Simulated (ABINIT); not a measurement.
## NaSr$_{2}$: positron calculation (part 1 of 2)

NaSr$_{2}$ (Fm-3m, 3 atoms in the cell), computed with Kohn-Sham DFT of a periodic cell, PBE, JTH PAW PBE v2.0, no spin polarisation (ABINIT 10.8.3).

The structure was built on a prototype by a generator; it need not be a known phase.

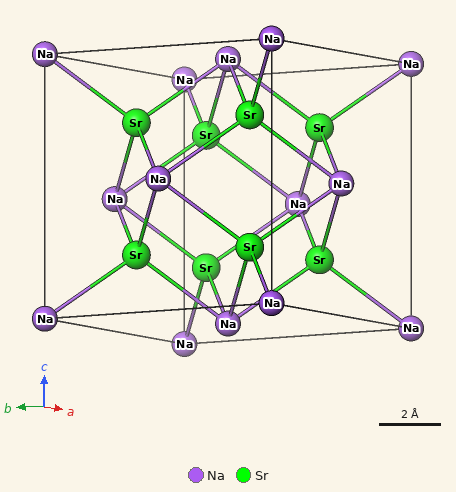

Fig. 1: The structure (ball-and-stick view of the cell 4 times as large as that of the calculation, set on its symmetry axes, seen at an oblique angle). An atom can appear more than once, as a periodic image. Near neighbours in the periodic cell (some may lie outside the picture): Na has 8 Sr at 3.79 Å; Sr has 4 Na at 3.79 Å.

The input
```
ndtset 2

pp_dirpath "./"
pseudos "Na.GGA_PBE-JTH.xml, Sr.GGA_PBE-JTH.xml"

acell 11.6895984735 11.6895984735 11.6895984735
rprim
     0.0000000000     0.7071067812     0.7071067812
     0.7071067812     0.0000000000     0.7071067812
     0.7071067812     0.7071067812     0.0000000000
ntypat 2
znucl 11 38
natom 3
typat 1 2 2
xred
            0.0            0.0            0.0
            3/4            3/4            3/4
            1/4            1/4            1/4

ecut 40.0
pawecutdg 62.0

ixc 11

nstep 80

iomode 3
prteig 0
prtebands 0
prtwf 0

kptopt1 1
ngkpt1 4 4 4
nshiftk1 1
shiftk1 0.0 0.0 0.0
nband1 19
occopt1 6
tsmear1 0.00734986
tolvrs1 1.0e-10
prtden1 1

positron2 1
ixcpositron2 31
getden2 1
kptopt2 0
nkpt2 1
kpt2 0.0 0.0 0.0
nband2 1
occopt2 2
occ2 1.0
posocc2 1.0
toldfe2 1.0e-7
nline2 10
nnsclo2 2
optforces2 0
optstress2 0
prtden2 0
```

Hardware: 1 thread of Intel Xeon @ 2.50GHz (Skylake/Cascade Lake), 32 GiB of memory available, shared host.

Launch command:
```bash
abinit run.abi > log 2>&1
```

What the program printed
```
.Version 10.8.3 of ABINIT
 DATASET    1 : space group Fm -3 m (#225); Bravais cF (face-center cubic)
================================================================================
 Values of the parameters that define the memory need for DATASET  1.
     intxc =       0    ionmov =       0      iscf =      17    lmnmax =      18
     lnmax =       6     mgfft =      72  mpssoang =       3    mqgrid =    3384
     natom =       3  nloc_mem =       2    nspden =       1   nspinor =       1
    nsppol =       1      nsym =      48    n1xccc =       1    ntypat =       2
    occopt =       6   xclevel =       2
       mpw =       13676          nfft =      373248          nkpt =           8
 PAW method is used; the additional fine FFT grid is defined by:
   mgfftf=        90    nfftf =    729000
================================================================================
================================================================================

 DATASET    2 : space group Fm -3 m (#225); Bravais cF (face-center cubic)
================================================================================
 Values of the parameters that define the memory need for DATASET  2.
     intxc =       0    ionmov =       0      iscf =      17    lmnmax =      18
     lnmax =       6     mgfft =      72  mpssoang =       3    mqgrid =    3384
     natom =       3  nloc_mem =       2    nspden =       1   nspinor =       1
    nsppol =       1      nsym =      48    n1xccc =       1    ntypat =       2
    occopt =       2   xclevel =       2
       mpw =        6818          nfft =      373248          nkpt =           1
 PAW method is used; the additional fine FFT grid is defined by:
   mgfftf=        90    nfftf =    729000
================================================================================
================================================================================

--------------------------------------------------------------------------------
------------- Echo of variables that govern the present computation ------------
--------------------------------------------------------------------------------
 -outvars: echo values of preprocessed input variables --------
            acell      1.1689598474E+01  1.1689598474E+01  1.1689598474E+01 Bohr
              amu      2.29897680E+01  8.76200000E+01
             ecut      4.00000000E+01 Hartree
           getden1          0
           getden2          1
              ixc          11
      ixcpositron1          1
      ixcpositron2         31
           jdtset        1    2
           kptopt1          1
           kptopt2          0
         kptrlatt        4    0    0      0    4    0      0    0    4
          kptrlen1     4.67583939E+01
          kptrlen2     3.00000000E+01
            natom           3
            nband1         19
            nband2          1
           ndtset           2
            ngfft          72      72      72
          ngfftdg          90      90      90
             nkpt1          8
             nkpt2          1
            nline1          4
            nline2         10
           nnsclo1          0
           nnsclo2          2
            nstep          80
             nsym          48
           ntypat           2
           occopt1          6
           occopt2          2
        optforces1          2
        optforces2          0
        optstress1          1
        optstress2          0
        pawecutdg      6.20000000E+01 Hartree
         positron1          0
         positron2          1
           prtden1          1
           prtden2          0
        prtebands           0
           prteig           0
            prtwf           0
            rprim      0.0000000000E+00  7.0710678120E-01  7.0710678120E-01
                       7.0710678120E-01  0.0000000000E+00  7.0710678120E-01
                       7.0710678120E-01  7.0710678120E-01  0.0000000000E+00
           shiftk1     0.00000000E+00  0.00000000E+00  0.00000000E+00
           shiftk2     5.00000000E-01  5.00000000E-01  5.00000000E-01
          spgroup         225
           toldfe1     0.00000000E+00 Hartree
           toldfe2     1.00000000E-07 Hartree
           tolvrs1     1.00000000E-10
           tolvrs2     0.00000000E+00
           tsmear1     7.34986000E-03 Hartree
           tsmear2     1.00000000E-02 Hartree
            typat      1  2  2
           useylm           1
           xangst      0.0000000000E+00  0.0000000000E+00  0.0000000000E+00
                       6.5611049957E+00  6.5611049957E+00  6.5611049957E+00
                       2.1870349986E+00  2.1870349986E+00  2.1870349986E+00
            xcart      0.0000000000E+00  0.0000000000E+00  0.0000000000E+00
                       1.2398691525E+01  1.2398691525E+01  1.2398691525E+01
                       4.1328971751E+00  4.1328971751E+00  4.1328971751E+00
             xred      0.0000000000E+00  0.0000000000E+00  0.0000000000E+00
                       7.5000000000E-01  7.5000000000E-01  7.5000000000E-01
                       2.5000000000E-01  2.5000000000E-01  2.5000000000E-01
            znucl       11.00000   38.00000

================================================================================

 chkinp: Checking input parameters for consistency, jdtset=   1.

 chkinp: Checking input parameters for consistency, jdtset=   2.

================================================================================
== DATASET  1 ==================================================================

--- !DatasetInfo
iteration_state: {dtset: 1, }
dimensions: {natom: 3, nkpt: 8, mband: 19, nsppol: 1, nspinor: 1, nspden: 1, mpw: 13676, }
cutoff_energies: {ecut:  40.0, pawecutdg:  62.0, }
electrons: {nelect:   2.90000000E+01, charge:   0.00000000E+00, occopt:   6.00000000E+00, tsmear:   7.34986000E-03, }
meta: {optdriver: 0, ionmov: 0, optcell: 0, iscf: 17, paral_kgb: 0, }
...

 Exchange-correlation functional for the present dataset will be:
  GGA: Perdew-Burke-Ernzerhof functional - ixc=11
  J.P.Perdew, K.Burke, M.Ernzerhof, PRL 77, 3865 (1996)

 Real(R)+Recip(G) space primitive vectors, cartesian coordinates (Bohr,Bohr^-1):
 R(1)=  0.0000000  8.2657944  8.2657944  G(1)= -0.0604903  0.0604903  0.0604903
 R(2)=  8.2657944  0.0000000  8.2657944  G(2)=  0.0604903 -0.0604903  0.0604903
 R(3)=  8.2657944  8.2657944  0.0000000  G(3)=  0.0604903  0.0604903 -0.0604903
 Unit cell volume ucvol=  1.1294936E+03 bohr^3
 Angles (23,13,12)=  6.00000000E+01  6.00000000E+01  6.00000000E+01 degrees

 Coarse grid specifications (used for wave-functions):

 getcut: wavevector=  0.0000  0.0000  0.0000  ngfft=  72  72  72
         ecut(hartree)=     40.000   => boxcut(ratio)=   2.16340

 Fine grid specifications (used for densities):

 getcut: wavevector=  0.0000  0.0000  0.0000  ngfft=  90  90  90
         ecut(hartree)=     62.000   => boxcut(ratio)=   2.17238

--- Pseudopotential description ------------------------------------------------
- pspini: atom type   1  psp file is ./Na.GGA_PBE-JTH.xml
 Pseudopotential format is: paw10
 basis_size (lnmax)=  4 (lmn_size=  8), orbitals=   0   0   1   1
 Spheres core radius: rc_sph= 1.60198715
 Shapefunction is SIN type: shapef(r)=[sin(pi*r/rshp)/(pi*r/rshp)]**2
 Radius for shape functions =  1.40530451
 Compensation charge density is not taken into account in XC energy/potential

- pspini: atom type   2  psp file is ./Sr.GGA_PBE-JTH.xml
 Pseudopotential format is: paw10
 basis_size (lnmax)=  6 (lmn_size= 18), orbitals=   0   0   1   1   2   2
 Spheres core radius: rc_sph= 2.20669967
 Shapefunction is SIN type: shapef(r)=[sin(pi*r/rshp)/(pi*r/rshp)]**2
 Radius for shape functions =  1.70850426
 Compensation charge density is not taken into account in XC energy/potential

   1.87754118E+03                                ecore*ucvol(ha*bohr**3)
--------------------------------------------------------------------------------

================================================================================

--- !BeginCycle
iteration_state: {dtset: 1, }
solver: {iscf: 17, nstep: 80, nline: 4, wfoptalg: 10, }
tolerances: {tolvrs: 1.00E-10, }
...

     iter   Etot(hartree)      deltaE(h)  residm     nres2
 ETOT  1  -110.01545026938    -1.100E+02 3.457E-01 2.451E+00
 ETOT  2  -110.17401085143    -1.586E-01 4.569E-03 1.205E+00
 ETOT  3  -110.17248258066     1.528E-03 4.100E-03 5.465E-01
 ETOT  4  -110.17076252525     1.720E-03 1.406E-02 3.925E-02
 ETOT  5  -110.17063333011     1.292E-04 1.266E-03 3.345E-03
 ETOT  6  -110.17063522915    -1.899E-06 4.277E-04 3.034E-04
 ETOT  7  -110.17063466431     5.648E-07 4.530E-04 2.683E-05
 ETOT  8  -110.17063466245     1.853E-09 2.063E-04 4.623E-06
 ETOT  9  -110.17063466149     9.634E-10 1.755E-04 6.204E-07
 ETOT 10  -110.17063466139     1.017E-10 6.680E-05 2.291E-08
 ETOT 11  -110.17063466139    -4.405E-13 2.282E-04 2.313E-09
 ETOT 12  -110.17063466139    -3.652E-12 2.901E-04 5.934E-10
 ETOT 13  -110.17063466139     4.690E-13 6.390E-04 3.230E-11

 At SCF step   13       nres2   =  3.23E-11 < tolvrs=  1.00E-10 =>converged.

 Cartesian components of stress tensor (hartree/bohr^3)
  sigma(1 1)= -3.36823012E-06  sigma(3 2)=  0.00000000E+00
  sigma(2 2)= -3.36823012E-06  sigma(3 1)=  0.00000000E+00
  sigma(3 3)= -3.36823012E-06  sigma(2 1)=  0.00000000E+00

--- !ResultsGS
iteration_state: {dtset: 1, }
comment   : Summary of ground state results
lattice_vectors:
- [  0.0000000,   8.2657944,   8.2657944, ]
- [  8.2657944,   0.0000000,   8.2657944, ]
- [  8.2657944,   8.2657944,   0.0000000, ]
lattice_lengths: [  11.68960,   11.68960,   11.68960, ]
lattice_angles: [ 60.000,  60.000,  60.000, ] # degrees, (23, 13, 12)
lattice_volume:   1.1294936E+03
convergence: {deltae:  4.690E-13, res2:  3.230E-11, residm:  6.390E-04, diffor: null, }
etotal    :  -1.10170635E+02
entropy   :   0.00000000E+00
fermie    :   6.44800987E-02
cartesian_stress_tensor: # hartree/bohr^3
- [ -3.36823012E-06,   0.00000000E+00,   0.00000000E+00, ]
- [  0.00000000E+00,  -3.36823012E-06,   0.00000000E+00, ]
- [  0.00000000E+00,   0.00000000E+00,  -3.36823012E-06, ]
pressure_GPa:   9.9097E-02
xred      :
- [  0.0000E+00,   0.0000E+00,   0.0000E+00, Na]
- [  7.5000E-01,   7.5000E-01,   7.5000E-01, Sr]
- [  2.5000E-01,   2.5000E-01,   2.5000E-01, Sr]
cartesian_forces: # hartree/bohr
- [ -5.42929312E-30,  -1.60706503E-46,   2.71464656E-30, ]
- [  2.71464656E-30,   8.03532515E-47,  -1.35732328E-30, ]
- [  2.71464656E-30,   8.03532515E-47,  -1.35732328E-30, ]
force_length_stats: {min:   3.03506712E-30, max:   6.07013424E-30, mean:   4.04675616E-30, }
...

 Integrated electronic density in atomic spheres:
 ------------------------------------------------
 Atom  Sphere_radius  Integrated_density
    1        1.60199          7.62702189
    2        2.20670          7.22951567
    3        2.20670          7.22951567

================================================================================

 ----iterations are completed or convergence reached----

 Mean square residual over all n,k,spin=   43.065E-07; max=  63.899E-05
 reduced coordinates (array xred) for    3 atoms
       0.000000000000      0.000000000000      0.000000000000
       0.750000000000      0.750000000000      0.750000000000
       0.250000000000      0.250000000000      0.250000000000
 rms dE/dt=  3.8865E-29; max dE/dt=  3.3658E-29; dE/dt below (all hartree)
    1       0.000000000000      0.000000000000      0.000000000000
    2       0.000000000000     -0.000000000000     -0.000000000000
    3       0.000000000000     -0.000000000000     -0.000000000000
```

The ABINIT run behind this (3 atoms in its input) took 2.1 min (wall time) on one thread of Intel Xeon Platinum 8259CL (Skylake/Cascade Lake). The machine was shared, so the time is rough.
